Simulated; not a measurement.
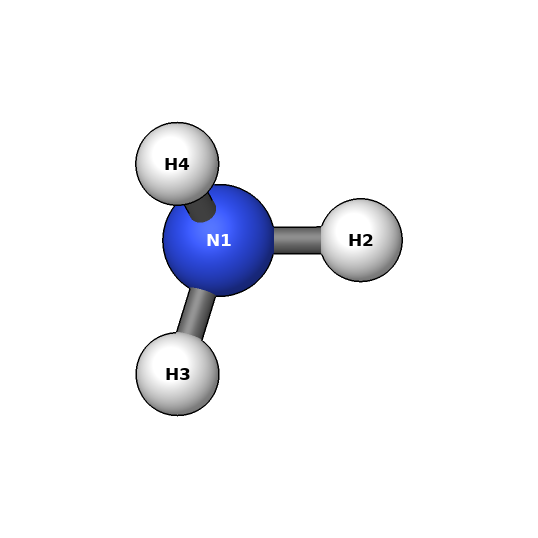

The questions are on Mulliken charges. The computed structure is the end point of a PBE0-D4/def2-TZVP optimisation. Properties computed with RKS PBE0-D4/def2-TZVP.

Give the Mulliken charges atom by atom.

```tsv
atom	value (e)
N1	−0.70
H2	0.23
H3	0.23
H4	0.23
```

Mulliken values depend strongly on the basis set and can even reverse the polarity of a bond.

Run time: the PBE0-D4/def2-TZVP relaxation behind this (4 atoms in its input) took 0.95 s on 4 threads of Arm Neoverse V1. The host was shared, and the program was a development build.
